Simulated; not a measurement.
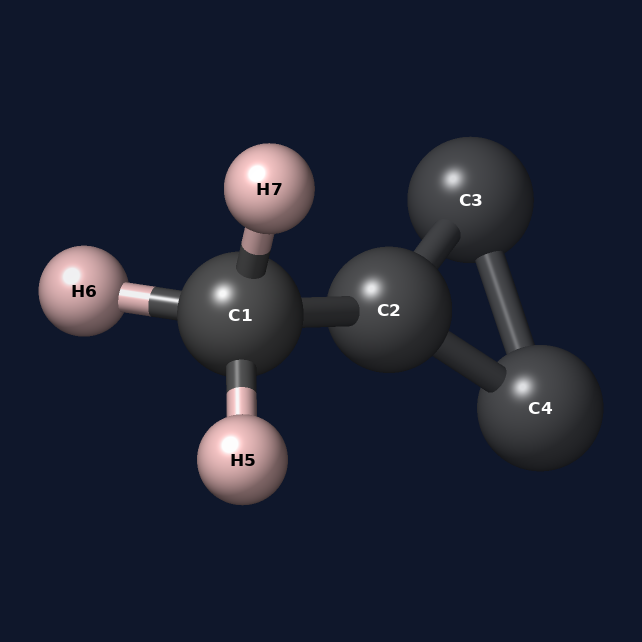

Atoms carry their numbers in the input. Charge −1, singlet. The computed structure is the end point of a PBE-D4/def2-SVPD optimisation. No frequency run is at hand to confirm it as a minimum.

Question: How are the neighbours of atom 1 arranged?

Answer: C1 has 4 neighbours (C2 at 1.48, H5 at 1.12, H6 at 1.11, H7 at 1.11 Å); the arrangement is tetrahedral.

Question: What is the dihedral angle C1–C2–C4–C3?

Answer: 180° in size, that is anti.

The run behind this (7 atoms in its input) took 11 s on 2 threads of Arm Neoverse V1. The host was shared with other jobs. The program was a development build.
